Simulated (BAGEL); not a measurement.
# singlet [SiNH2Cl2]−: levels of theory compared

Aim: a comparison of 6 runs (HF/STO-3G, HF/6-31G*, HF/def2-SVPD, B3LYP/def2-SVPD, PBE0/def2-SVPD, RI-MP2/def2-SVPD) of singlet [SiNH2Cl2]−. 

Program for the calculation: BAGEL 1.2.2.

2 further runs of the same task are left out: 2 set aside as unsound or not needed. Runs told in other sessions of the task aren't counted.

### Step 1. The system as given

The species is [SiNH2Cl2]− (6 atoms), meant as a singlet with charge -1. SMILES of the parent species: `N[Si](Cl)Cl`. The coordinates come from a PBE0-D4/def2-TZVP relaxation. This is one conformer, not always the lowest. That shape belongs to the parent species and isn't relaxed for this state.

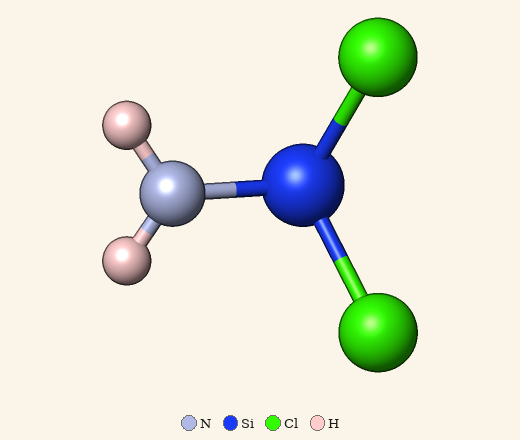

Viewed from a chosen angle; nitrogen light blue, silicon blue, chlorine green, hydrogen pink.

### Step 2. A single-point energy at HF/STO-3G (density fitting with qzvpp-jkfit) (run 1)

job.json reads:

```json
{ "bagel" : [

{
  "title" : "molecule",
  "basis" : "sto-3g",
  "df_basis" : "qzvpp-jkfit",
  "angstrom" : true,
  "geometry" : [
    { "atom" : "N", "xyz" : [   -0.044400,    0.895300,   -0.153600 ] },
    { "atom" : "Si", "xyz" : [   -0.339600,   -0.701400,    0.363200 ] },
    { "atom" : "Cl", "xyz" : [    1.300200,   -1.294100,    1.459200 ] },
    { "atom" : "Cl", "xyz" : [   -0.574100,   -1.849600,   -1.330500 ] },
    { "atom" : "H", "xyz" : [    0.310900,    1.580200,    0.495200 ] },
    { "atom" : "H", "xyz" : [   -0.610900,    1.305500,   -0.879600 ] }
  ]
},
{ "title" : "hf", "charge" : -1 },
{ "title" : "print", "file" : "orbitals.molden", "orbitals" : true }

]}
```

Command:

```
$ BAGEL_NUM_THREADS=1 BAGEL job.json > job.out
```

Log:

```text
* using 1 threads per process

  ===============================================================
  ===============================================================

  *** Geometry ***

  { "atom" : "N", "xyz" : [     -0.083904,      1.691872,     -0.290262 ] },
  { "atom" : "Si", "xyz" : [     -0.641751,     -1.325454,      0.686349 ] },
  { "atom" : "Cl", "xyz" : [      2.457022,     -2.445495,      2.757488 ] },
  { "atom" : "Cl", "xyz" : [     -1.084892,     -3.495237,     -2.514281 ] },
  { "atom" : "H", "xyz" : [      0.587516,      2.986145,      0.935792 ] },
  { "atom" : "H", "xyz" : [     -1.154434,      2.467037,     -1.662203 ] },

  Number of auxiliary basis functions:      497

  Since a DF basis is specified, we compute 2- and 3-index integrals:
    o Being stored without compression. Storage requirement is 0.005 GB

  Number of basis functions:       34
  Number of electrons      :       57

    * METHOD: MOLECULE                             0.19

  *** RHF ***

  === Nuclear Repulsion ===
   263.2092823721

      * DIIS with orbital gradients will be used.

  === RHF iteration (sto-3g) ===
      0      -1249.60076402          0.00894998           0.04
      1      -1249.64007351          0.00200581           0.04
      2      -1249.64316410          0.00062786           0.04
      3      -1249.64375746          0.00014793           0.04
      4      -1249.64381471          0.00004403           0.04
      5      -1249.64382002          0.00000583           0.04
      6      -1249.64382008          0.00000065           0.04
      7      -1249.64382008          0.00000012           0.04
      8      -1249.64382008          0.00000003           0.04
      9      -1249.64382008          0.00000001           0.03
    * SCF iteration converged.

    * Permanent dipole moment:
           (    0.028201,    -0.935686,     0.167676) a.u.

    * METHOD: HF                                   0.48

    * METHOD: PRINT                                0.00

  ===============================================================
```

Wall time 0.81 s (1 thread of Arm Neoverse V1, shared host).

### Step 3. A single-point energy at HF/6-31G(d) (density fitting with qzvpp-jkfit, spherical functions) (run 2)

input.json reads:

```json
{ "bagel": [

{
  "title": "molecule",
  "basis": "6-31gs.json",
  "df_basis": "qzvpp-jkfit",
  "angstrom": true,
  "geometry": [
    { "atom": "N", "xyz": [      -0.044400,       0.895300,      -0.153600 ] },
    { "atom": "Si", "xyz": [      -0.339600,      -0.701400,       0.363200 ] },
    { "atom": "Cl", "xyz": [       1.300200,      -1.294100,       1.459200 ] },
    { "atom": "Cl", "xyz": [      -0.574100,      -1.849600,      -1.330500 ] },
    { "atom": "H", "xyz": [       0.310900,       1.580200,       0.495200 ] },
    { "atom": "H", "xyz": [      -0.610900,       1.305500,      -0.879600 ] }
  ]
},

{
  "title": "hf",
  "charge": -1
},

{
  "title": "print",
  "file": "orbitals.molden",
  "orbitals": true
}

]}
```

The basis set 6-31G* is read from a file made from the Basis Set Exchange's data (not shown).

Command:

```
$ BAGEL_NUM_THREADS=1 BAGEL input.json > input.out
```

Log:

```text
* using 1 threads per process

  ===============================================================
  ===============================================================

  *** Geometry ***

  { "atom" : "N", "xyz" : [     -0.083904,      1.691872,     -0.290262 ] },
  { "atom" : "Si", "xyz" : [     -0.641751,     -1.325454,      0.686349 ] },
  { "atom" : "Cl", "xyz" : [      2.457022,     -2.445495,      2.757488 ] },
  { "atom" : "Cl", "xyz" : [     -1.084892,     -3.495237,     -2.514281 ] },
  { "atom" : "H", "xyz" : [      0.587516,      2.986145,      0.935792 ] },
  { "atom" : "H", "xyz" : [     -1.154434,      2.467037,     -1.662203 ] },

  Number of auxiliary basis functions:      497

  Since a DF basis is specified, we compute 2- and 3-index integrals:
    o Being stored without compression. Storage requirement is 0.021 GB

  Number of basis functions:       72
  Number of electrons      :       57

    * METHOD: MOLECULE                             0.27

  *** RHF ***

  === Nuclear Repulsion ===
   263.2092823721

      * DIIS with orbital gradients will be used.

  === RHF iteration (6-31gs.json) ===
      0      -1263.38765311          0.01874282           0.09
      1      -1263.52336028          0.01061117           0.08
      2      -1263.57123687          0.00131269           0.08
      3      -1263.57339504          0.00035867           0.08
      4      -1263.57368820          0.00013402           0.08
      5      -1263.57375962          0.00004467           0.08
      6      -1263.57376618          0.00001241           0.08
      7      -1263.57376661          0.00000404           0.08
      8      -1263.57376665          0.00000134           0.08
      9      -1263.57376665          0.00000057           0.08
     10      -1263.57376665          0.00000022           0.09
     11      -1263.57376665          0.00000006           0.08
     12      -1263.57376665          0.00000003           0.09
     13      -1263.57376665          0.00000001           0.08
    * SCF iteration converged.

    * Permanent dipole moment:
           (   -0.613200,    -1.009675,     0.613671) a.u.

    * METHOD: HF                                   1.35

    * METHOD: PRINT                                0.01

  ===============================================================
```

Wall time 1.8 s (1 thread of Arm Neoverse V1, shared host); peak memory 0.11 GiB.

### Step 4. A single-point energy at HF/def2-SVPD (density fitting with qzvpp-jkfit) (run 3)

calc.json reads:

```json
{ "bagel": [

{
  "title": "molecule",
  "basis": "def2-svpd.json",
  "df_basis": "qzvpp-jkfit",
  "angstrom": "true",
  "geometry": [
    { "atom": "N", "xyz": [      -0.044400,       0.895300,      -0.153600 ] },
    { "atom": "Si", "xyz": [      -0.339600,      -0.701400,       0.363200 ] },
    { "atom": "Cl", "xyz": [       1.300200,      -1.294100,       1.459200 ] },
    { "atom": "Cl", "xyz": [      -0.574100,      -1.849600,      -1.330500 ] },
    { "atom": "H", "xyz": [       0.310900,       1.580200,       0.495200 ] },
    { "atom": "H", "xyz": [      -0.610900,       1.305500,      -0.879600 ] }
  ]
},

{
  "title": "hf",
  "charge": -1
},

{
  "title": "print",
  "file": "orbitals.molden",
  "orbitals": "true"
}

]}
```

The basis set def2-SVPD is read from a file made from the Basis Set Exchange's data (not shown).

Command:

```
$ BAGEL_NUM_THREADS=1 BAGEL calc.json > calc.out
```

Log:

```text
* using 1 threads per process

  ===============================================================
  ===============================================================

  *** Geometry ***

  { "atom" : "N", "xyz" : [     -0.083904,      1.691872,     -0.290262 ] },
  { "atom" : "Si", "xyz" : [     -0.641751,     -1.325454,      0.686349 ] },
  { "atom" : "Cl", "xyz" : [      2.457022,     -2.445495,      2.757488 ] },
  { "atom" : "Cl", "xyz" : [     -1.084892,     -3.495237,     -2.514281 ] },
  { "atom" : "H", "xyz" : [      0.587516,      2.986145,      0.935792 ] },
  { "atom" : "H", "xyz" : [     -1.154434,      2.467037,     -1.662203 ] },

  Number of auxiliary basis functions:      497

  Since a DF basis is specified, we compute 2- and 3-index integrals:
    o Being stored without compression. Storage requirement is 0.052 GB

  Number of basis functions:      114
  Number of electrons      :       57

    * METHOD: MOLECULE                             0.29

  *** RHF ***

  === Nuclear Repulsion ===
   263.2092823721

      * DIIS with orbital gradients will be used.

  === RHF iteration (def2-svpd.json) ===
      0      -1263.03049339          0.01537694           0.17
      1      -1263.18363030          0.00999854           0.16
      2      -1263.23736029          0.00134108           0.15
      3      -1263.24059379          0.00050046           0.15
      4      -1263.24119522          0.00017019           0.15
      5      -1263.24132061          0.00006680           0.16
      6      -1263.24133621          0.00002438           0.16
      7      -1263.24133779          0.00000635           0.16
      8      -1263.24133789          0.00000211           0.16
      9      -1263.24133790          0.00000098           0.16
     10      -1263.24133790          0.00000036           0.16
     11      -1263.24133790          0.00000012           0.16
     12      -1263.24133790          0.00000006           0.16
     13      -1263.24133790          0.00000002           0.16
     14      -1263.24133790          0.00000001           0.15
     15      -1263.24133790          0.00000000           0.15
    * SCF iteration converged.

    * Permanent dipole moment:
           (   -0.649213,    -0.809712,     0.597946) a.u.

    * METHOD: HF                                   2.79

    * METHOD: PRINT                                0.03

  ===============================================================
```

Run time: 3.3 s. Hardware: 1 thread of Arm Neoverse V1, shared host; peak memory 0.17 GiB.

Runs 4 to 5 aren't shown in full; the table further down has their settings and results.

### Step 5. A single-point energy at RI-MP2/def2-SVPD (density fitting with qzvpp-jkfit) (run 6)

calc.json reads:

```json
{ "bagel": [

{
  "title": "molecule",
  "basis": "def2-svpd.json",
  "df_basis": "qzvpp-jkfit",
  "angstrom": true,
  "geometry": [
    { "atom": "N", "xyz": [   -0.044400,    0.895300,   -0.153600 ] },
    { "atom": "Si", "xyz": [   -0.339600,   -0.701400,    0.363200 ] },
    { "atom": "Cl", "xyz": [    1.300200,   -1.294100,    1.459200 ] },
    { "atom": "Cl", "xyz": [   -0.574100,   -1.849600,   -1.330500 ] },
    { "atom": "H", "xyz": [    0.310900,    1.580200,    0.495200 ] },
    { "atom": "H", "xyz": [   -0.610900,    1.305500,   -0.879600 ] }
  ]
},
{ "title": "hf", "charge": -1 },
{ "title": "mp2", "charge": -1, "ncore": 16 }

]}
```

The basis set def2-SVPD is read from a file made from the Basis Set Exchange's data (not shown).

Command:

```
$ BAGEL_NUM_THREADS=1 BAGEL calc.json > calc.out
```

Log:

```text
* using 1 threads per process

  ===============================================================
  ===============================================================

  *** Geometry ***

  { "atom" : "N", "xyz" : [     -0.083904,      1.691872,     -0.290262 ] },
  { "atom" : "Si", "xyz" : [     -0.641751,     -1.325454,      0.686349 ] },
  { "atom" : "Cl", "xyz" : [      2.457022,     -2.445495,      2.757488 ] },
  { "atom" : "Cl", "xyz" : [     -1.084892,     -3.495237,     -2.514281 ] },
  { "atom" : "H", "xyz" : [      0.587516,      2.986145,      0.935792 ] },
  { "atom" : "H", "xyz" : [     -1.154434,      2.467037,     -1.662203 ] },

  Number of auxiliary basis functions:      497

  Since a DF basis is specified, we compute 2- and 3-index integrals:
    o Being stored without compression. Storage requirement is 0.052 GB

  Number of basis functions:      114
  Number of electrons      :       57

    * METHOD: MOLECULE                             0.29

  *** RHF ***

  === Nuclear Repulsion ===
   263.2092823721

      * DIIS with orbital gradients will be used.

  === RHF iteration (def2-svpd.json) ===
      0      -1263.03049339          0.01537694           0.16
      1      -1263.18363030          0.00999854           0.15
      2      -1263.23736029          0.00134108           0.15
      3      -1263.24059379          0.00050046           0.15
      4      -1263.24119522          0.00017019           0.15
      5      -1263.24132061          0.00006680           0.15
      6      -1263.24133621          0.00002438           0.15
      7      -1263.24133779          0.00000635           0.14
      8      -1263.24133789          0.00000211           0.15
      9      -1263.24133790          0.00000098           0.15
     10      -1263.24133790          0.00000036           0.15
     11      -1263.24133790          0.00000012           0.15
     12      -1263.24133790          0.00000006           0.15
     13      -1263.24133790          0.00000002           0.15
     14      -1263.24133790          0.00000001           0.15
     15      -1263.24133790          0.00000000           0.15
    * SCF iteration converged.

    * Permanent dipole moment:
           (   -0.649213,    -0.809712,     0.597946) a.u.

    * METHOD: HF                                   2.67

  *** RHF ***

  === Nuclear Repulsion ===
   263.2092823721

      * DIIS with orbital gradients will be used.

  === RHF iteration (def2-svpd.json) ===
      0      -1263.24133790          0.00000000           0.15
    * SCF iteration converged.

    * Permanent dipole moment:
           (   -0.649213,    -0.809712,     0.597946) a.u.

  === DF-MP2 calculation ===

    * freezing 16 orbitals
    * 3-index integral transformation done
    * assembly done

      MP2 correlation energy:   -0.5815649277      0.08

      MP2 total energy:       -1263.8229028322

    * METHOD: MP2                                  0.40

  ===============================================================
```

It took 3.6 s on 1 thread of Arm Neoverse V1, shared host; peak memory 0.17 GiB.

### Step 6. Overview of the runs

| run | level | frozen core orbitals | energy (Eh) | HOMO energy (eV) | LUMO energy (eV) | HOMO–LUMO gap (eV) | wall time |
| --- | --- | --- | --- | --- | --- | --- | --- |
| 1 | HF/STO-3G (density fitting with qzvpp-jkfit) | – | -1249.643820 | 2.45 | 16.91 | 14.46 | 0.81 s |
| 2 | HF/6-31G* (density fitting with qzvpp-jkfit, spherical functions) | – | -1263.573767 | -0.79 | 9.76 | 10.55 | 1.8 s |
| 3 | HF/def2-SVPD (density fitting with qzvpp-jkfit) | – | -1263.241338 | -1.17 | 6.21 | 7.38 | 3.3 s |
| 4 | B3LYP/def2-SVPD (density fitting with qzvpp-jkfit) | – | -1265.621469 | 0.75 | 4.10 | 3.34 | 17 s |
| 5 | PBE0/def2-SVPD (density fitting with qzvpp-jkfit) | – | -1265.087574 | 0.68 | 4.37 | 3.70 | 13 s |
| 6 | RI-MP2/def2-SVPD (density fitting with qzvpp-jkfit) | 16 | -1263.822903 | – | – | – | 3.6 s |

### Step 7. Outcome

| quantity | value |
| --- | --- |
| run 6: total energy | -1263.82290 Eh |
| run 6: correlation energy (16 core orbitals frozen) | -581.6 mEh |

Over runs 1, 2, 3, 4, 5 the HOMO–LUMO gap runs from 3.34 eV (B3LYP/def2-SVPD) to 14.46 eV (HF/STO-3G). The two ends differ in method and basis. The empty levels of an anion lie above zero and hang on the basis. Totals of different functionals can't be ranked against each other. In runs 1, 4, 5 the HOMO lies above zero, from self-interaction, a short basis or an electron that isn't bound. In run 1 the basis is minimal, so the values are rough. All runs together took 40 s, the longest 17 s.
